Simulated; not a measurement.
# Geometry relaxation, with input and output: MoHS2 (part 1 of 3)

- system: MoHS2 (slab, 4 atoms in the cell)
- method: DFT PBE+D3(BJ), scalar-relativistic, plane waves, PAW, PAW set soft_1, spin-polarised

The input holds or restrains some coordinates.

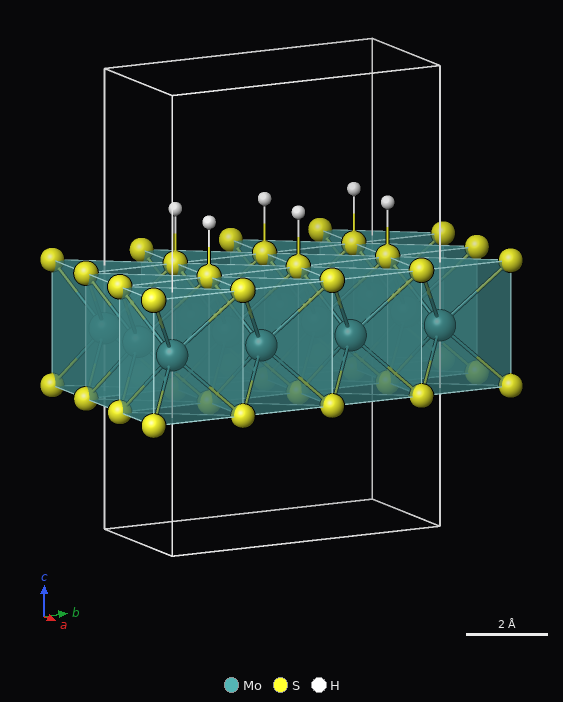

*The starting structure (polyhedral view of the 2 × 3 repeat of the cell, with the vacuum cut short, seen slightly off an axis; polyhedra are completed across the faces of the cell).*

Results in brief:

- outcome: converged under the restraints of the input
- electrons treated: 27
- free energy: −6777.9567 eV
- work function, top face: 3.29 eV
- work function, bottom face: 4.78 eV
- Fermi energy: 1.509 eV
- gap on the k-point mesh: none (metallic)
- net moment of the cell: 0.00 μB
- integrated absolute moment: 0.00 μB
- final volume: 160.54 Å³
- work function (upper face): 3.29 eV
- largest force (length of the vector) at the end, held atoms and coordinates included: 0.602 eV/Å
- hardware: 1 thread of Arm Neoverse N1, 98 GiB of memory available, shared host
- wall time: 1.7 min
- peak memory: 0.39 GiB

Remarks:

The program warns: some starting moments were not kept.

The input:
```yaml
crystal:
  lattice:
    - [3.154034439, 0.0, 0.0]
    - [-1.5770172195, 2.7314739486, 0.0]
    - [0.0, 0.0, 18.6349137344]
  atoms:
    - { symbol: Mo, position: [0.0, 0.0, 0.2987648318] }
    - { symbol: S, position: [0.3333333333, 0.6666666667, 0.3828788175] }
    - { symbol: S, position: [0.3333333333, 0.6666666667, 0.2146508461] }
    - { symbol: H, position: [0.3333333333, 0.6666666667, 0.4558601051], spin: 1.0 }
basis:
  ecutwfc: 420
kpoints:
  mp_grid: { grid: [9, 9, 1] }
hamiltonian:
  xc: pbe
  pseudopotentials: { kind: paw, paw: { folder: soft_1 } }
  dispersion: d3bj
scf:
  occupations: { method: gaussian, width: 0.05 }
output:
  forces: true
  eigenvalues: true
  populations: true
magnetization:
  spin_polarized: true
relax:
  adjacent_minimum: "off"
  f_tol: 0.025
  max_steps: 16
  constraints: [{ sites: [0, 1, 2] }, { sites: [3], fix: xy }]
efield:
  axis: 3
  dipole_correction: true
  ramp_width: 0.04
```

Launched with:
```bash
dft run input.yaml --threads 1 --pin off --max-ram 3072MiB --backend cpu --events-out ev --progress --plain --runs-dir out
```

What the program printed:
```
Engine: dft, aarch64-unknown-linux-gnu
Pseudopotentials: kind: paw
Pseudopotential: Mo, paw, valence charge 14, recommended cutoff 420 eV (normal), [file]
Pseudopotential: S, paw, valence charge 6, recommended cutoff 420 eV (normal), [file]
Pseudopotential: H, paw, valence charge 1, recommended cutoff 420 eV (normal), [file]
Functional definition: PBE
  parameter kappa = 0.804
  parameter beta = 0.06672455060314922
  exchange = pbe_x(kappa = kappa, mu = beta*pi^2/3)
  correlation = pbe_c(beta = beta)
Crystal: 4 atoms, lattice volume = 160.543 Å³
Basis set: ecut = 420 eV, 3111 PW (Γ), exchange–correlation on 48×48×250 points (8 copies of the dense FFT grid, shifted against one another)
Bands: 18, of which v1, the nominal top of the filled ones, is band 14 counted from 1 (13 counted from 0)
Symmetry: 6 space group operations
k-points: 12 of 81 (time reversal used)
Non-local potential: Mo, projectors of the file, l = 0: 3, l = 1: 2, l = 2: 2, l = 3: 1
Non-local potential: S, projectors of the file, l = 0: 2, l = 1: 2, l = 2: 1
Non-local potential: H, projectors of the file, l = 0: 2, l = 1: 1
PAW form: soft (Blöchl's): semilocal exchange-correlation on the pseudo side does not see the compensation charge
PAW one-centre angular grid: Mo, 590 points (default); XC on 64 Gauss nodes
PAW one-centre angular grid: S, 110 points (default); XC on 64 Gauss nodes
PAW one-centre angular grid: H, 110 points (default); XC on 64 Gauss nodes
Initial density: superposition of atomic densities (neutral atoms: chi_scale 0, normalization atom)
Starting moments: Σ|m| = 1 μB on 1 of 4 sites
Initial wavefunctions: pseudopotential atomic-orbital guess
Functional: x = pbe(κ = 0.804, μ = 0.2195149727645171), c = pbe(β = 0.06672455060314922)
SCF iter   1: F=—  HF=-6778.622225 eV  |F-HF|=—  |Δ(HF+E_count)|=         —  Δρ=2.93e-2 (↑2.43e-2 ↓2.93e-2)  dr2=5.81e0  dr2_m=2.11e-1  M=0.431 μB ∫|m|=0.510 μB  β_m=0.30  ethr=3.10e-3  p=0.000 e·Å  D=3.28e-6 V/Å  ΔV_dip=-0.00 eV  dr2_dipole=4.22e-1  V_vac-E_F(+/−)=4.63/4.63 eV  ⟨swp⟩=11.3  Hψ=3488  notcnv=0
efield: sawtooth ramp at fractional position 0.8153 (placed from the atoms, in the widest stretch of the axis that holds none; the zero of the levels goes with the place), width 0.0400; the density the first Hamiltonian is built on has a dipole p = 0.000 e·Å; the dipole correction subtracts the counter field D = 3.28e-6 V/Å, which shifts the + side's vacuum level by -0.00 eV against the − side's; the planar-averaged density in the ramp window peaks in size at 1.6e-6 e/Å³
preconditioner: auto → LDOS  [metal: Δε(μ)=0.023 eV  Ē_g=9.437 eV  σ=0.050 eV  W_gap=0.26  n_scr=12 (ndim 8)  ℏωp=12.8 eV  f_vac=0.598  D(μ)=3.29/eV (n_scr^D=10)]
spin=Collinear: LDOS preconditioning applied to the charge; magnetization (m = ρ↑ − ρ↓) channel mixes plain (no charge-response kernel on spin).
SCF iter   2: F=—  HF=-6778.160358 eV  |F-HF|=—  |Δ(HF+E_count)|=   4.62e-1  Δρ=2.14e-2 (↑1.69e-2 ↓2.14e-2)  dr2=2.89e0  dr2_m=1.44e-1  M=0.344 μB ∫|m|=0.410 μB  β_m=0.30  ethr=3.10e-3  p=0.008 e·Å  D=9.31e-3 V/Å  ΔV_dip=-0.17 eV  dr2_dipole=2.58e-1  V_vac-E_F(+/−)=4.37/4.54 eV  ⟨swp⟩=2.6  Hψ=922  notcnv=0  defer=11  κ⁻¹=1.0e0(r=1)
preconditioner: auto → none  [insulator: Δε(μ)=0.181 eV  Ē_g=9.167 eV  σ=0.050 eV  W_gap=0.56  n_scr=12 (ndim 8)  ℏωp=12.8 eV  f_vac=0.597  D(μ)=3.35/eV (n_scr^D=10)  ε∞_Penn≈2.9]
SCF iter   3: F=—  HF=-6777.880264 eV  |F-HF|=—  |Δ(HF+E_count)|=   2.80e-1  Δρ=1.22e-2 (↑1.22e-2 ↓1.17e-2)  dr2=1.39e0  dr2_m=9.05e-2  M=0.431 μB ∫|m|=0.475 μB  β_m=0.30  ethr=3.10e-3  p=0.123 e·Å  D=1.38e-1 V/Å  ΔV_dip=-2.58 eV  dr2_dipole=1.67e-1  V_vac-E_F(+/−)=3.44/6.02 eV  ⟨swp⟩=3.5  Hψ=951  notcnv=0  defer=11  κ⁻¹=2.8e-2(r=2)
SCF iter   4: F=—  HF=-6777.822659 eV  |F-HF|=—  |Δ(HF+E_count)|=   5.76e-2  Δρ=8.36e-3 (↑6.77e-3 ↓8.36e-3)  dr2=1.89e-1  dr2_m=5.50e-2  M=0.391 μB ∫|m|=0.428 μB  β_m=0.30  ethr=3.10e-3  p=0.065 e·Å  D=7.32e-2 V/Å  ΔV_dip=-1.36 eV  dr2_dipole=4.93e-2  V_vac-E_F(+/−)=3.47/4.83 eV  ⟨swp⟩=2.9  Hψ=776  notcnv=0  defer=8  κ⁻¹=1.1e-2(r=3)
SCF iter   5: F=—  HF=-6777.867957 eV  |F-HF|=—  |Δ(HF+E_count)|=   4.53e-2  Δρ=7.38e-3 (↑4.83e-3 ↓7.38e-3)  dr2=1.94e-1  dr2_m=3.23e-2  M=0.287 μB ∫|m|=0.328 μB  β_m=0.30  ethr=7.02e-4  p=0.108 e·Å  D=1.22e-1 V/Å  ΔV_dip=-2.27 eV  dr2_dipole=3.92e-2  V_vac-E_F(+/−)=2.82/5.08 eV  ⟨swp⟩=3.3  Hψ=724  notcnv=0  defer=8  κ⁻¹=5.3e-3(r=4)
SCF iter   6: F=—  HF=-6777.881063 eV  |F-HF|=—  |Δ(HF+E_count)|=   1.31e-2  Δρ=4.67e-3 (↑3.58e-3 ↓4.67e-3)  dr2=1.23e-2  dr2_m=2.02e-2  M=0.291 μB ∫|m|=0.324 μB  β_m=0.30  ethr=7.02e-4  p=0.090 e·Å  D=1.01e-1 V/Å  ΔV_dip=-1.88 eV  dr2_dipole=1.19e-5  V_vac-E_F(+/−)=2.99/4.88 eV  ⟨swp⟩=2.5  Hψ=718  notcnv=0  defer=9  κ⁻¹=4.9e-4(r=5)
SCF iter   7: F=—  HF=-6777.899012 eV  |F-HF|=—  |Δ(HF+E_count)|=   1.79e-2  Δρ=3.10e-3 (↑3.10e-3 ↓2.81e-3)  dr2=1.41e-3  dr2_m=1.25e-2  M=0.268 μB ∫|m|=0.297 μB  β_m=0.30  ethr=4.56e-5  p=0.086 e·Å  D=9.70e-2 V/Å  ΔV_dip=-1.81 eV  dr2_dipole=2.95e-5  V_vac-E_F(+/−)=2.98/4.79 eV  ⟨swp⟩=2.0  Hψ=731  notcnv=0  defer=10  κ⁻¹=1.9e-5(r=6)
SCF iter   8: F=—  HF=-6777.908342 eV  |F-HF|=—  |Δ(HF+E_count)|=   9.33e-3  Δρ=2.31e-3 (↑2.29e-3 ↓2.31e-3)  dr2=4.17e-4  dr2_m=7.71e-3  M=0.251 μB ∫|m|=0.278 μB  β_m=0.99  ethr=5.21e-6  p=0.085 e·Å  D=9.55e-2 V/Å  ΔV_dip=-1.78 eV  dr2_dipole=7.64e-6  V_vac-E_F(+/−)=2.99/4.77 eV  ⟨swp⟩=2.2  Hψ=667  notcnv=0  defer=10
Mixer restart at iter 8: flushing history
spin-set hold released at iteration 8 (site moments contracting): the magnetisation degrees of freedom join the quasi-Newton model from the next iteration; the mixer history was flushed
SCF iter   9: F=—  HF=-6777.921910 eV  |F-HF|=—  |Δ(HF+E_count)|=   1.36e-2  Δρ=8.46e-4 (↑8.46e-4 ↓8.29e-4)  dr2=3.18e-4  dr2_m=9.72e-4  M=0.196 μB ∫|m|=0.216 μB  β_m=1.20  ethr=1.54e-6  p=0.084 e·Å  D=9.43e-2 V/Å  ΔV_dip=-1.76 eV  dr2_dipole=7.35e-6  V_vac-E_F(+/−)=3.02/4.78 eV  ⟨swp⟩=3.2  Hψ=957  notcnv=0  defer=10  κ⁻¹=1.0e0(r=1)
density mixer auto → broyden: no gap read (density of states about μ 1.04 of a free-electron gas's, 12 screened modes)
SCF iter  10: F=—  HF=-6777.924470 eV  |F-HF|=—  |Δ(HF+E_count)|=   2.56e-3  Δρ=5.29e-4 (↑5.29e-4 ↓2.99e-4)  dr2=9.99e-4  dr2_m=2.03e-4  M=0.143 μB ∫|m|=0.156 μB  β_m=1.20  ethr=1.18e-6  p=0.082 e·Å  D=9.28e-2 V/Å  ΔV_dip=-1.73 eV  dr2_dipole=5.06e-9  V_vac-E_F(+/−)=3.01/4.74 eV  ⟨swp⟩=3.5  Hψ=937  notcnv=0  defer=10  κ⁻¹=5.3e-1(r=2)
SCF iter  11: F=—  HF=-6777.924799 eV  |F-HF|=—  |Δ(HF+E_count)|=   3.29e-4  Δρ=2.93e-4 (↑2.93e-4 ↓2.61e-4)  dr2=2.66e-5  dr2_m=9.95e-5  M=0.125 μB ∫|m|=0.136 μB  β_m=1.20  ethr=1.18e-6  p=0.082 e·Å  D=9.26e-2 V/Å  ΔV_dip=-1.73 eV  dr2_dipole=1.45e-6  V_vac-E_F(+/−)=3.03/4.76 eV  ⟨swp⟩=2.0  Hψ=638  notcnv=0  defer=10  κ⁻¹=1.2e-2(r=3)
SCF iter  12: F=—  HF=-6777.925431 eV  |F-HF|=—  |Δ(HF+E_count)|=   6.32e-4  Δρ=1.29e-4 (↑1.29e-4 ↓1.15e-4)  dr2=3.09e-5  dr2_m=1.87e-5  M=0.084 μB ∫|m|=0.091 μB  β_m=1.20  ethr=5.79e-8  p=0.081 e·Å  D=9.16e-2 V/Å  ΔV_dip=-1.71 eV  dr2_dipole=8.31e-6  V_vac-E_F(+/−)=3.04/4.75 eV  ⟨swp⟩=13.8  Hψ=2838  notcnv=0  κ⁻¹=7.9e-3(r=4)
SCF iter  13: F=—  HF=-6777.925575 eV  |F-HF|=—  |Δ(HF+E_count)|=   1.44e-4  Δρ=1.01e-4 (↑1.01e-4 ↓8.66e-5)  dr2=6.61e-5  dr2_m=1.06e-5  M=0.072 μB ∫|m|=0.078 μB  β_m=1.20  ethr=9.85e-8  p=0.082 e·Å  D=9.24e-2 V/Å  ΔV_dip=-1.72 eV  dr2_dipole=2.62e-5  V_vac-E_F(+/−)=3.04/4.76 eV  ⟨swp⟩=2.5  Hψ=701  notcnv=0  κ⁻¹=2.7e-3(r=5)
SCF iter  14: F=—  HF=-6777.925741 eV  |F-HF|=—  |Δ(HF+E_count)|=   1.66e-4  Δρ=3.85e-5 (↑3.62e-5 ↓3.85e-5)  dr2=3.69e-7  dr2_m=1.98e-6  M=0.049 μB ∫|m|=0.053 μB  β_m=1.20  ethr=5.79e-8  p=0.081 e·Å  D=9.15e-2 V/Å  ΔV_dip=-1.71 eV  dr2_dipole=7.25e-8  V_vac-E_F(+/−)=3.05/4.75 eV  ⟨swp⟩=6.1  Hψ=2287  notcnv=0  κ⁻¹=1.1e-4(r=6)
SCF iter  15: F=—  HF=-6777.925788 eV  |F-HF|=—  |Δ(HF+E_count)|=   4.73e-5  Δρ=3.19e-5 (↑2.87e-5 ↓3.19e-5)  dr2=2.51e-7  dr2_m=1.27e-6  M=0.041 μB ∫|m|=0.044 μB  β_m=1.20  ethr=1.37e-9  p=0.081 e·Å  D=9.15e-2 V/Å  ΔV_dip=-1.70 eV  dr2_dipole=4.08e-8  V_vac-E_F(+/−)=3.05/4.75 eV  ⟨swp⟩=6.1  Hψ=1907  notcnv=0  κ⁻¹=4.5e-6(r=7)
SCF iter  16: F=—  HF=-6777.925828 eV  |F-HF|=—  |Δ(HF+E_count)|=   4.02e-5  Δρ=2.75e-5 (↑2.45e-5 ↓2.75e-5)  dr2=2.00e-7  dr2_m=9.18e-7  M=0.032 μB ∫|m|=0.034 μB  β_m=1.20  ethr=9.31e-10  p=0.081 e·Å  D=9.15e-2 V/Å  ΔV_dip=-1.70 eV  dr2_dipole=3.11e-8  V_vac-E_F(+/−)=3.05/4.75 eV  ⟨swp⟩=6.3  Hψ=1925  notcnv=0  κ⁻¹=1.8e-6(r=8)
SCF iter  17: F=—  HF=-6777.925870 eV  |F-HF|=—  |Δ(HF+E_count)|=   4.20e-5  Δρ=1.35e-5 (↑1.11e-5 ↓1.35e-5)  dr2=1.28e-7  dr2_m=1.94e-7  M=0.011 μB ∫|m|=0.011 μB  β_m=1.20  ethr=7.41e-10  p=0.081 e·Å  D=9.15e-2 V/Å  ΔV_dip=-1.71 eV  dr2_dipole=3.11e-8  V_vac-E_F(+/−)=3.05/4.75 eV  ⟨swp⟩=8.0  Hψ=2178  notcnv=0  κ⁻¹=1.7e-6(r=8)
SCF iter  18: F=-6777.925875 eV  HF=-6777.925875 eV  |F-HF|=2.97e-8  |Δ(HF+E_count)|=   4.30e-6  Δρ=1.47e-6 (↑1.13e-6 ↓1.47e-6)  dr2=4.97e-9  dr2_m=1.13e-9  M=0.001 μB ∫|m|=0.001 μB  ethr=4.73e-10  p=0.081 e·Å  D=9.15e-2 V/Å  ΔV_dip=-1.71 eV  dr2_dipole=6.93e-10  V_vac-E_F(+/−)=3.05/4.75 eV  ⟨swp⟩=6.2  Hψ=1923  notcnv=0
WARN: the starting moments were not kept: the SCF closed with an absolute magnetisation of 1.1e-3 μB, where they sum to 1 μB in size (1 site). That is at most 0.1 of that sum. Measured as dr2_m measures the in/out step, that magnetisation stands 2.0e-7 eV from none, at or under the dr2_threshold of 1.6e-5 eV: it is no larger than a step whose dr2_m would equal this threshold. The system may hold no moment; this SCF shows only that its start led to no more than that. To try another start: raise the starting moments (crystal.atoms[].spin, magnetization.per_species, magnetization.initial_magnetization, or on a non-collinear deck that types none of these the spinor_matrix: blocks that start its atoms; where the total moment is fixed, keep their sum and leave initial_magnetization as it is; typed ones take the place of any that the run laid by itself, positive ones on a crystal's lanthanoids without a Hubbard term where scf.initial_density.shell_occupations: [] is typed) or, if the notice of its spin-set hold's release reads "site moments contracting" or "site moments show no strong build", lengthen the hold (scf.mixing.spin_hold: { on: { confirm: 4 } }). Each may lead to a state that holds a moment. A second SCF, from the converged charge density, with the starting moments and any scf.initial_density.shell_occupations laid on it anew, would have followed, and was not run: the deck does not ask for one (magnetization.retry_lost_moments is false, the default). To let it run, set magnetization.retry_lost_moments: true and run the deck again, where that key's refused combinations let it; where memory then withholds it, that run's warning says so.
SCF 1 converged in 18 iterations: F = -6777.925875 eV  dr2 = 4.97e-9
  greatest PAW one-centre occupation: 0.999 electrons in one spin orbital (limit 2), on the Mo atom at site 0 (counted from 0), in its partial waves of l = 0
relax step   1: F+E_penalty+E_count = -6777.92587478 eV  Δ(F+E_penalty+E_count) = +0.000e0 eV  max|allowed force component| = 1.049e0 eV/Å  Δτ_max = 0.0000 Å  (18 SCF iters, dr2 threshold 1.56e-5 eV, accepted)
Initial density: handed on by an earlier stage of this run
Starting moments: Σ|m| = 1 μB on 1 of 4 sites; this step starts from the density that it was given
Initial wavefunctions: those handed on with the density
iter 1 solved again at ethr=1.01e-5 eV; its pass at ethr=3.10e-3 eV (dr2=2.74e-3 eV) is discarded
```
